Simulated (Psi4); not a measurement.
# Single-point calculation of CF2NSi

CF2NSi, multiplicity 4, computed with MP2/aug-cc-pVDZ, UHF (Psi4 1.11).

The run did not end well. The geometry is that of the parent species in another charge or spin state. The geometry comes from this level: PBE0-D4/def2-TZVP.

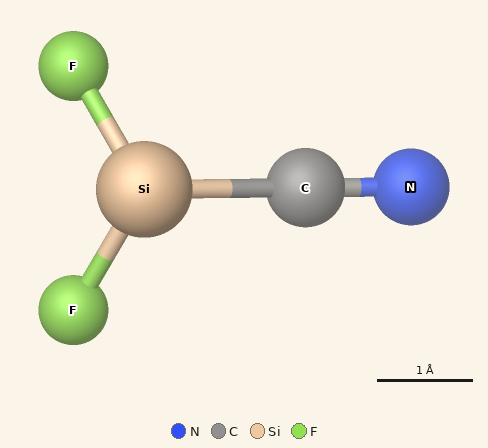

Figure 1. The input geometry (ball-and-stick view, seen at a tilt).

### Input file (cf2nsi.inp)
```
memory 2.2 GB

molecule {
  0 4
  N      1.426100    -1.103800     1.364300
  C      0.743000    -0.566400     0.607500
  Si    -0.192800     0.214100    -0.773500
  F     -1.655600    -0.382400    -0.757500
  F     -0.270900     1.764900    -0.482300
  units angstrom
  symmetry c1
  no_reorient
  no_com
}

set reference uhf
set puream true
set e_convergence 1e-09
set d_convergence 1e-06
set scf_type pk
set num_frozen_docc 9
set mp2_type conv
set maxiter 150
set guess sap
set orbital_optimizer_package ooo

energy('mp2/aug-cc-pVDZ')
```

Command:
```bash
psi4 -i cf2nsi.inp -o cf2nsi.out -n 1
```

### Output
```
Psi4 1.11 release

   => Loading Basis Set <=

    Name: AUG-CC-PVDZ
    Role: ORBITAL
    Keyword: BASIS

         ---------------------------------------------------------
                                   SCF
                              UHF Reference
                        1 Threads,   2098 MiB Core
         ---------------------------------------------------------

  ==> Geometry <==

    Molecular point group: c1
    Full point group: C1

    Geometry (in Angstrom), charge = 0, multiplicity = 4:

       Center              X                  Y                   Z               Mass
    ------------   -----------------  -----------------  -----------------  -----------------
         N            1.426100000000    -1.103800000000     1.364300000000    14.003074004430
         C            0.743000000000    -0.566400000000     0.607500000000    12.000000000000
         SI          -0.192800000000     0.214100000000    -0.773500000000    27.976926534650
         F           -1.655600000000    -0.382400000000    -0.757500000000    18.998403162730
         F           -0.270900000000     1.764900000000    -0.482300000000    18.998403162730

  Running in c1 symmetry.

  Rotational constants: A =      0.23988  B =      0.09712  C =      0.07369 [cm^-1]
  Rotational constants: A =   7191.52325  B =   2911.58487  C =   2209.04126 [MHz]
  Nuclear repulsion =  200.026103011271260

  Charge       = 0
  Multiplicity = 4
  Electrons    = 45
  Nalpha       = 24
  Nbeta        = 21

  ==> Algorithm <==

  SCF Algorithm Type is PK.
  DIIS enabled.
  MOM disabled.
  Fractional occupation disabled.
  Guess Type is SAP.
  Energy threshold   = 1.00e-09
  Density threshold  = 1.00e-06
  Integral threshold = 1.00e-12

  ==> Primary Basis <==

  Basis Set: AUG-CC-PVDZ
    Blend: AUG-CC-PVDZ
    Number of shells: 47
    Number of basis functions: 119
    Number of Cartesian functions: 129
    Spherical Harmonics?: true
    Max angular momentum: 2

  ==> Integral Setup <==

  Using in-core PK algorithm.
   Calculation information:
      Number of atoms:                   5
      Number of AO shells:              47
      Number of primitives:            153
      Number of atomic orbitals:       129
      Number of basis functions:       119

      Integral cutoff                 1.00e-12
      Number of threads:                 1

  Performing in-core PK
  Using 50986740 doubles for integral storage.
  We computed 611574 shell quartets total.
  Whereas there are 636756 unique shell quartets.

  ==> DiskJK: Disk-Based J/K Matrices <==

    J tasked:                  Yes
    K tasked:                  Yes
    wK tasked:                  No
    Memory [MiB]:             1573
    Schwarz Cutoff:          1E-12

  Minimum eigenvalue in the overlap matrix is 3.5970546900E-04.
  Reciprocal condition number of the overlap matrix is 5.2835219105E-05.
    Using symmetric orthogonalization.

  ==> Pre-Iterations <==

  ==> SAP guess <==

   => Molecular Quadrature <=

    Radial Scheme          =       TREUTLER
    Pruning Scheme         =           NONE
    Nuclear Scheme         =       TREUTLER

    Blocking Scheme        =         OCTREE
    BS radius alpha        =              1
    Pruning alpha          =              1
    Radial Points          =             75
    Spherical Points       =            302
    Total Points           =         110030
    Total Blocks           =            872
    Max Points             =            254
    Max Functions          =            119
    Weights Tolerance      =       1.00E-15

   -------------------------------------------------------
    Irrep   Nso     Nmo     Nalpha   Nbeta   Ndocc  Nsocc
   -------------------------------------------------------
     A        119     119      24      21      21       3
   -------------------------------------------------------
    Total     119     119      24      21      21       3
   -------------------------------------------------------

  ==> Iterations <==

                        Total Energy        Delta E     RMS |[F,P]|

   @UHF iter   1:  -579.18078982081693   -5.79181e+02   1.03816e-02 ADIIS+DIIS
   @UHF iter   2:  -579.66392563220143   -4.83136e-01   6.06570e-03 EDIIS+DIIS
   @UHF iter   3:  -579.98952620215357   -3.25601e-01   1.05552e-03 ADIIS+DIIS
   @UHF iter   4:  -580.00911118677516   -1.95850e-02   4.70134e-04 ADIIS+DIIS
   @UHF iter   5:  -580.01402301961707   -4.91183e-03   2.34389e-04 ADIIS+DIIS
   @UHF iter   6:  -580.01615157316417   -2.12855e-03   1.04084e-04 ADIIS+DIIS
   @UHF iter   7:  -580.01664783539763   -4.96262e-04   6.23399e-05 DIIS
   @UHF iter   8:  -580.01686218849113   -2.14353e-04   3.59345e-05 DIIS
   @UHF iter   9:  -580.01693786200315   -7.56735e-05   2.38194e-05 DIIS
   @UHF iter  10:  -580.01697414800253   -3.62860e-05   1.89400e-05 DIIS
[... 130 lines of further cycles ...]
   @UHF iter 141:  -580.01747557606757    0.00000e+00   1.75917e-05 DIIS
   @UHF iter 142:  -580.01747557606757    0.00000e+00   1.75158e-05 DIIS
   @UHF iter 143:  -580.01747557606757    0.00000e+00   1.73736e-05 DIIS
   @UHF iter 144:  -580.01747557606757    0.00000e+00   1.71615e-05 DIIS
   @UHF iter 145:  -580.01747557606757    0.00000e+00   1.68065e-05 DIIS
   @UHF iter 146:  -580.01747557606757    0.00000e+00   1.68677e-05 DIIS
   @UHF iter 147:  -580.01747557606757    0.00000e+00   1.68919e-05 DIIS
   @UHF iter 148:  -580.01747557606757    0.00000e+00   1.67612e-05 DIIS
   @UHF iter 149:  -580.01747557606757    0.00000e+00   1.62690e-05 ODA
   @UHF iter 150:  -580.01748484569339   -9.26963e-06   1.69509e-05 ODA

RuntimeError:
Fatal Error: SCF did not converge and FAIL_ON_MAXITER is set to true.

Printing out the relevant lines from the Psithon --> Python processed input file:
    core.set_global_option("NUM_FROZEN_DOCC", 9)
    core.set_global_option("MP2_TYPE", "conv")
    core.set_global_option("MAXITER", 150)
    core.set_global_option("GUESS", "sap")
    core.set_global_option("ORBITAL_OPTIMIZER_PACKAGE", "ooo")
--> energy('mp2/aug-cc-pVDZ')

!----------------------------------------------------------------------------------!
!                                                                                  !
! Fatal Error: SCF did not converge and FAIL_ON_MAXITER is set to true.            !
!                                                                                  !
!----------------------------------------------------------------------------------!

    Psi4 run time: 0:00:45.36
```

### What the run reported

- outcome: not converged
- hardware: 1 thread of AMD EPYC (Zen 3), 176 GiB of memory available, shared host
- wall time: 47 s
- peak memory: 0.64 GiB

### Diagnosis

The run did not converge: “Fatal Error: SCF did not converge and FAIL_ON_MAXITER is set to true.” Its last values are not results.
